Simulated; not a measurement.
## Run report: FrBr, single-point calculation

- system: FrBr (F-43m, 2 atoms in the cell)
- method: DFT, PBE, plane waves, PAW, no spin polarisation

The structure was built on a prototype by a generator; it need not be a known phase.

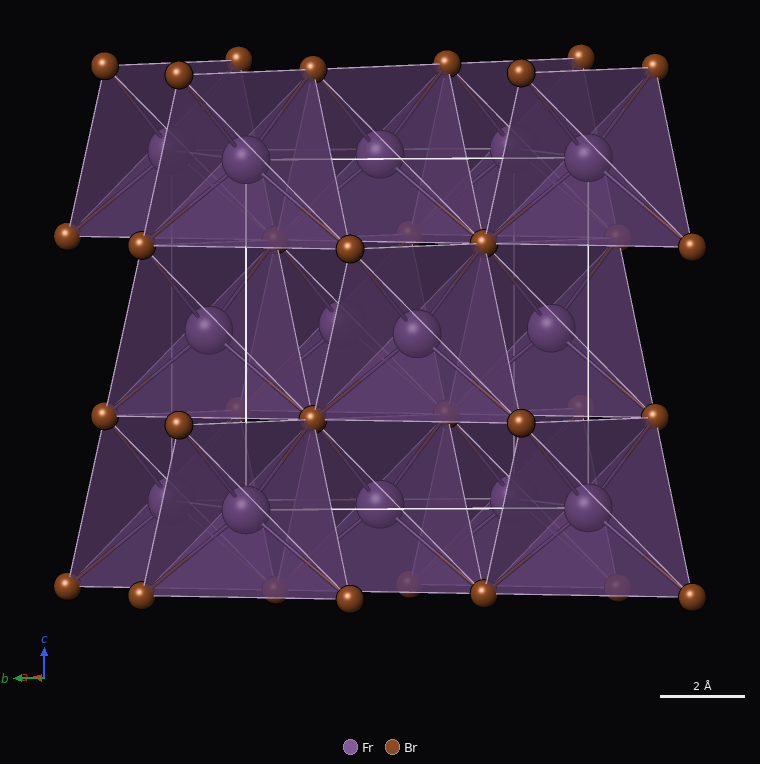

The structure as given in the input (polyhedral view of the cell 4 times as large as that of the calculation, set on its symmetry axes, seen at an oblique angle; polyhedra are completed across the faces of the cell).

**Input file**
```yaml
crystal:
  lattice:
    - [0.0, 4.1782788737, 4.1782788737]
    - [4.1782788737, 0.0, 4.1782788737]
    - [4.1782788737, 4.1782788737, 0.0]
  atoms:
    - { symbol: Fr, position: [0.0, 0.0, 0.0] }
    - { symbol: Br, position: [0.25, 0.25, 0.25] }
basis:
  ecutwfc: 600
  ecutrho_ratio: 5
kpoints:
  mp_grid: { grid: [6, 6, 6], shift: [0.5, 0.5, 0.5] }
hamiltonian:
  xc: pbe
scf:
  occupations: { method: gaussian, width: 0.05 }
  mixing: { algorithm: broyden, beta: 0.7 }
  eigensolver: { kind: davidson }
output:
  forces: true
  stress: true
  write_density: true
  write_potential: true
  elf: true
  volumetric_format: npy
```

Hardware: 2 threads of an Arm (aarch64) CPU, shared host.

Run as:
```bash
dft run input.yaml --threads 2 --pin off --max-ram 3072MiB --backend cpu --events-out ev --progress --plain --runs-dir out
```

**Output**
```
Warning: crystal.symmetry: narrowed to the stabiliser of the k-point mesh — unitary ops 24 → 6; excluded 18 operations that carry a point of the 6×6×6 mesh (shift [0.5, 0.5, 0.5]) off the mesh (the run samples exactly the mesh kpoints.mp_grid names, as under crystal.symmetry.detect: false, and its converged state has the mesh's symmetry, not the crystal's; ε∞, the Born charges and the force constants of a linear response (`dielectric:` by the response, `phonons.method: dfpt`) are averaged over those of the crystal's operations that the state keeps within a tolerance, where `mesh_tensors`, `unaveraged_element` or `gamma_mean_max_change_ev_ang2` stands beside them; a row that `dielectric.field_direction` solves alone is averaged likewise, with nothing beside; a Γ-centred mesh of equal divisions is mapped onto itself by every operation and keeps the whole group, as does a half-shifted one under kpoints.further_shifts: images)
Engine: dft, aarch64-unknown-linux-gnu
Pseudopotentials: kind: paw
Pseudopotential: Fr, paw, valence charge 19, recommended cutoff 480 eV (normal), Fr.paw
Pseudopotential: Br, paw, valence charge 7, recommended cutoff 420 eV (normal), Br.paw
Functional definition: PBE
  parameter kappa = 0.804
  parameter beta = 0.06672455060314922
  exchange = pbe_x(kappa = kappa, mu = beta*pi^2/3)
  correlation = pbe_c(beta = beta)
Crystal: 2 atoms, lattice volume = 145.889 Å³
Basis set: ecut = 600 eV, 4909 PW (Γ), exchange–correlation on 108×108×108 points (8 copies of the dense FFT grid, shifted against one another)
Bands: 17, of which v1, the nominal top of the filled ones, is band 13 counted from 1 (12 counted from 0)
Symmetry: 6 space group operations
k-points: 28 of 216 (time reversal used)
Non-local potential: Fr, projectors of the file, l = 0: 3, l = 1: 3, l = 2: 3, l = 3: 3
Non-local potential: Br, projectors of the file, l = 0: 2, l = 1: 2, l = 2: 2
PAW form: soft (Blöchl's): semilocal exchange-correlation on the pseudo side does not see the compensation charge
PAW one-centre angular grid: Fr, 590 points (default); XC on 64 Gauss nodes
PAW one-centre angular grid: Br, 110 points (default); XC on 64 Gauss nodes
Initial density: superposition of atomic densities (chi_scale 0.1, normalization cell, long waves kept (reshape's long-wave potential 0.00 eV rms))
Initial wavefunctions: pseudopotential atomic-orbital guess
Functional: x = pbe(κ = 0.804, μ = 0.2195149727645171), c = pbe(β = 0.06672455060314922)
SCF iter   1: F=—  HF=-17501.802754 eV  |F-HF|=—  |Δ(HF+E_count)|=         —  Δρ=2.89e-2  dr2=2.85e0  ethr=1.00e-1  ⟨swp⟩=9.5  Hψ=1660  notcnv=0
preconditioner: auto → none  [insulator: Δε(μ)=2.522 eV  Ē_g=10.479 eV  σ=0.050 eV  W_gap=1.00  n_scr=14 (ndim 8)  ℏωp=11.5 eV  f_vac=0.264  D(μ)=0.00/eV (n_scr^D=0)  ε∞_Penn≈2.2]
SCF iter   2: F=—  HF=-17500.927902 eV  |F-HF|=—  |Δ(HF+E_count)|=   8.75e-1  Δρ=1.80e-2  dr2=7.86e-1  ethr=1.10e-2  ⟨swp⟩=5.0  Hψ=1492  notcnv=0  defer=31  κ⁻¹=1.0e0(r=1)
iter 3 solved again at ethr=2.70e-5 eV; its pass at ethr=3.02e-3 eV (dr2=7.01e-3 eV) is discarded
SCF iter   3: F=—  HF=-17500.637424 eV  |F-HF|=—  |Δ(HF+E_count)|=   2.90e-1  Δρ=2.63e-3  dr2=8.28e-3  ethr=2.70e-5  ⟨swp⟩=5.9  Hψ=3176  notcnv=0  defer=27  κ⁻¹=1.6e-2(r=2)
SCF iter   4: F=—  HF=-17500.638075 eV  |F-HF|=—  |Δ(HF+E_count)|=   6.50e-4  Δρ=5.68e-4  dr2=5.69e-4  ethr=2.70e-5  ⟨swp⟩=4.4  Hψ=1320  notcnv=0  defer=20  κ⁻¹=1.0e-3(r=3)
SCF iter   5: F=—  HF=-17500.638035 eV  |F-HF|=—  |Δ(HF+E_count)|=   3.92e-5  Δρ=1.42e-4  dr2=2.41e-5  ethr=2.19e-6  ⟨swp⟩=3.9  Hψ=1261  notcnv=0  defer=18  κ⁻¹=2.9e-5(r=4)
SCF iter   6: F=—  HF=-17500.638037 eV  |F-HF|=—  |Δ(HF+E_count)|=   1.60e-6  Δρ=1.88e-5  dr2=4.02e-7  ethr=9.27e-8  ⟨swp⟩=3.4  Hψ=1145  notcnv=0  defer=14  κ⁻¹=3.5e-7(r=5)
SCF iter   7: F=-17500.638037 eV  HF=-17500.638037 eV  |F-HF|=2.58e-8  |Δ(HF+E_count)|=   4.52e-7  Δρ=6.13e-6  dr2=4.85e-8  ethr=1.55e-9  ⟨swp⟩=5.1  Hψ=1589  notcnv=0  defer=7
SCF 1 converged in 7 iterations: F = -17500.638037 eV  dr2 = 4.85e-8
  Residual-converged pass: ⟨swp⟩=9.0  Hψ=3444  notcnv=0  reapply=28  max |occ|·‖R‖ = 9.5e-9 eV (tolerance 1.0e-8 eV)  dr2=5.19e-8  dr2_onsite=1.50e-9  max |Δocc| = 0.0e0
  greatest PAW one-centre occupation: 0.994 electrons in one spin orbital (limit 2), on the Fr atom at site 0 (counted from 0), in its partial waves of l = 2
```

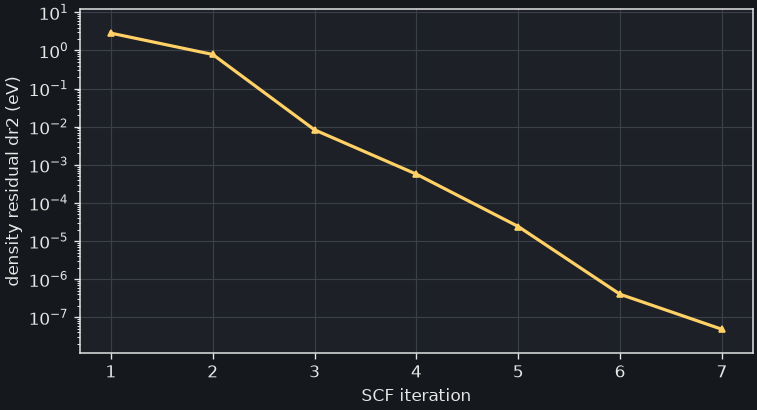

Convergence of the self-consistent field: density residual dr2 against the SCF iteration. The residual falls at every step.

```
WARN: The input density's exchange-correlation potential varies sharply where the density is thin. Do not read a vacuum level from v_tot or v_xc, or from such a field of the output density. On a cell that repeats whose density bears no net charge and no dipole along the vacuum's axis use v_es (v_loc + v_h of the components); under efield.dipole_correction with no amplitude use v_es + v_field, which holds any external_charges[].barrier, or the levels of the report's work_function block, which leave it out; under a non-zero efield.amplitude the vacuum is tilted and has no level; on a cell that repeats and bears such a dipole with no correction it is tilted too, and efield.dipole_correction with no amplitude gives each side of its ramp a level where efield: is served; in a cell that repeats whose density bears a net charge (total_charge, or a fill off its count) it is curved and has none; of a slab under crystal.periodic whose density bears no net charge use v_es, which has a level on each side, short of where the two are joined; of another it falls or rises all the way out and has none; of a slab beside external_charges read slab_vacuum_level instead, which it has where they leave it neutral. The grid or the basis barely resolves most such structure, and the values can differ between equally converged runs; as a rule a tighter scf.convergence.dr2_threshold does not remove it. Where the density itself ripples (under the LDA too) a higher basis.ecutwfc lessens it. The files hold the spikes' plane waves up to the density's cutoff. Files: v_tot and the like, and their columns of v_z.tsv (output.write_potential); v_xc and the like, and their columns of v_comp_z.tsv (output.write_potential_components); where files of the output density stand in their place, no point of their own thin density is over the threshold below, and this is of outcome.potential() and, of a run that writes arrays (npy), the arrays of these names. Measured: with its Gaussian average of σ = 0.25 Å subtracted twice, the exchange-correlation potential is over 0.1 eV at 2601 of the grid points where the equally averaged density (valence and model cores) is under 1e-3 e/Å³, and 2.42 eV at the most among them, at an averaged density of 4.6e-4 e/Å³. See output.write_potential in the manual, Limitations
SCF converged after 7 iterations
Stability not checked: this state was not tested for a lower state beside it, because the mixer in use, unlike msr1, does not test its closes by its own steps (another_mixer; see scf.mixing.algorithm and scf.lower_state_search)
Free energy (F): -17500.638037 eV
Harris-Foulkes:  -17500.638037 eV  (|F-HF|=2.58e-8)
Internal energy: -17500.638037 eV  (E = F + TS)
E sigma→0 (E₀):  -17500.638037 eV
Fermi energy:    1.880204 eV
--- Per-component energies (eV) ---
  E_band       = -606.533764
  E_kinetic    = 391.898019
  E_local      = -3704.244389  (includes V_loc(G=0)·N_el)
  E_nonlocal   = 431.787333
  E_hartree    = 1483.357087
  E_xc         = -849.965735
  E_vxc        = -272.421670  (∫ρ·V_xc dr)
  E_paw        = -13450.095270  (= ΣΔE_a)
  E_vpaw       = -420.266417  (= ΣTr[D̂ρ^β])
  E_aug_tail   = 0.000186  (compensation charges beyond the density's cutoff)
  E_ewald      = -1803.375270
  E_smearing   = -0.000000  (= −TS)
  E_closure    = 0.000000  (closes the sum)
  Σ components = -17500.638037   (vs F -17500.638037, Δ=0.00e0)
--- Forces (eV/Å), atoms counted from 1 ---
  atom   1  Fr    -0.00000451    -0.00000451    -0.00000451
  atom   2  Br    -0.00000138    -0.00000138    -0.00000138
  max |Σ_I F_I| component: 5.90e-6 eV/Å
--- Stress (GPa, compression-positive) ---
        0.002171      -0.000000      -0.000000
       -0.000000       0.002171      -0.000000
       -0.000000      -0.000000       0.002171
  P = ⅓ Tr σ = 0.0022 GPa (0.022 kbar)
--- Band table (eV; the first three rows and the last of 28) ---
  k-point 0: bands = ["-50.6042", "-50.6042", "-50.6030", "-50.6030", "-50.6030", "-21.5943", "-11.9300", "-5.3963", "-5.3963", "-5.3957", "-0.2070", "-0.1935", "-0.1935", "3.7438", "7.1375", "7.1375", "7.8382"]
  k-point 1: bands = ["-50.6042", "-50.6042", "-50.6030", "-50.6030", "-50.6030", "-21.5934", "-11.9369", "-5.4201", "-5.4032", "-5.3935", "-0.2373", "-0.1709", "-0.1469", "4.1971", "6.8031", "6.9712", "7.6431"]
  k-point 2: bands = ["-50.6042", "-50.6042", "-50.6030", "-50.6030", "-50.6030", "-21.5921", "-11.9474", "-5.4487", "-5.4202", "-5.3932", "-0.2405", "-0.1223", "-0.1028", "5.0186", "6.5436", "6.7946", "7.0262"]
  k-point 27: bands = ["-50.6042", "-50.6042", "-50.6030", "-50.6030", "-50.6030", "-21.5914", "-11.9528", "-5.4836", "-5.4348", "-5.3656", "-0.2604", "-0.0819", "-0.0696", "5.5467", "6.0950", "6.7969", "6.9526"]
```

**File rho_z.tsv**
```
# z_ang	rho[e/angstrom^3]
# format = dft-planar-average/11
# lattice	0.000000000	4.178278874	4.178278874
# lattice	4.178278874	0.000000000	4.178278874
# lattice	4.178278874	4.178278874	0.000000000
# sites	2
# site	87	0.000000000	0.000000000	0.000000000
# site	35	2.089139437	2.089139437	2.089139437
0.000000	5.601420e-1
0.109426	5.369008e-1
0.218851	4.943187e-1
0.328277	4.761498e-1
0.437702	4.555557e-1
0.547128	4.006029e-1
0.656553	3.345602e-1
0.765979	2.895576e-1
0.875404	2.637897e-1
0.984830	2.434071e-1
1.094255	2.243199e-1
1.203681	2.072089e-1
1.313106	1.923870e-1
1.422532	1.801055e-1
1.531957	1.702783e-1
1.641383	1.624617e-1
1.750808	1.558729e-1
1.860234	1.493333e-1
1.969660	1.415427e-1
2.079085	1.314420e-1
2.188511	1.187012e-1
2.297936	1.038866e-1
2.407362	8.819835e-2
2.516787	7.299025e-2
2.626213	5.927744e-2
2.735638	4.757929e-2
2.845064	3.797307e-2
2.954489	3.027337e-2
3.063915	2.421647e-2
3.173340	1.952552e-2
3.282766	1.597810e-2
3.392191	1.339461e-2
3.501617	1.164192e-2
3.611043	1.065137e-2
3.720468	1.039231e-2
3.829894	1.091155e-2
3.939319	1.230484e-2
4.048745	1.473317e-2
4.158170	1.843829e-2
4.267596	2.371487e-2
4.377021	3.096462e-2
4.486447	4.060304e-2
4.595872	5.312372e-2
4.705298	6.906934e-2
4.814723	8.902383e-2
4.924149	1.136918e-1
5.033574	1.431634e-1
5.143000	1.815786e-1
5.252425	2.419592e-1
5.361851	3.247785e-1
5.471277	3.966892e-1
5.580702	4.336273e-1
5.690128	4.670676e-1
5.799553	5.237020e-1
```

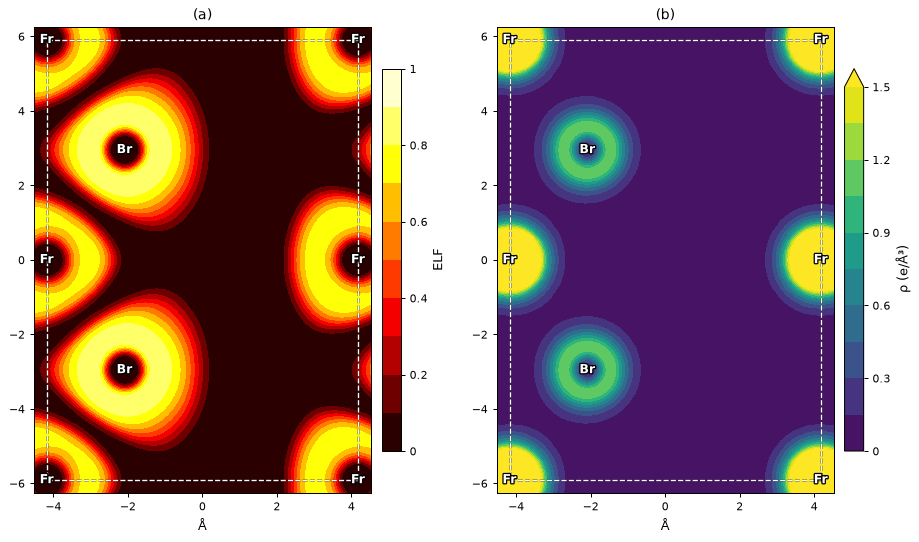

(a) electron localisation function; (b) valence pseudo-density on the (101) plane of the conventional cell. The plane passes through Fr and Br nuclei. The density dies away to nearly zero in the voids. The strong features right at Fr lie inside the PAW spheres (semicore, d or f shells) and say nothing about bonding. In a PAW calculation such maps are meaningful between the atoms, not at the nuclei.

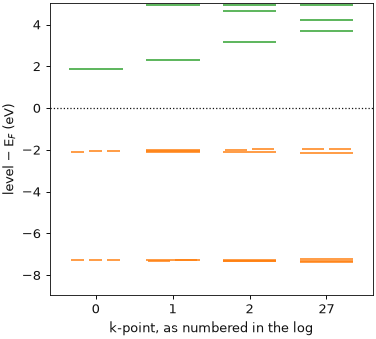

Kohn–Sham levels near the Fermi level (dotted) at the few k-points that the log prints; levels within 0.02 eV of each other stand side by side. Among these points the highest filled and lowest empty levels are 3.81 eV apart; the gap on the full mesh, 3.73 eV, has an edge at a point that isn't printed.

**Key numbers**

| quantity | value |
| --- | --- |
| outcome | converged |
| space group (tolerance 0.01 Å) | F-43m (216) |
| electrons treated | 26 |
| free energy | −17500.6380 eV |
| Fermi energy | 1.880 eV |
| gap on the k-point mesh | 3.73 eV |
| pressure | 0.00 GPa |
| largest force (length of the vector) | under 0.001 eV/Å |
| wall time | 15 s (CPU time 30 s) |
| peak memory | 0.61 GiB |

**Notes**

Settings chosen away from the usual ones: kpoints.mp_grid.shift = [0.5, 0.5, 0.5], scf.mixing.algorithm = "broyden", scf.mixing.beta = 0.7, scf.eigensolver.kind = "davidson". The program warns: the k-point mesh lowers the symmetry that the run can use; the exchange-correlation potential is rough where the density is thin. Spin–orbit coupling is left out, which matters for Fr.
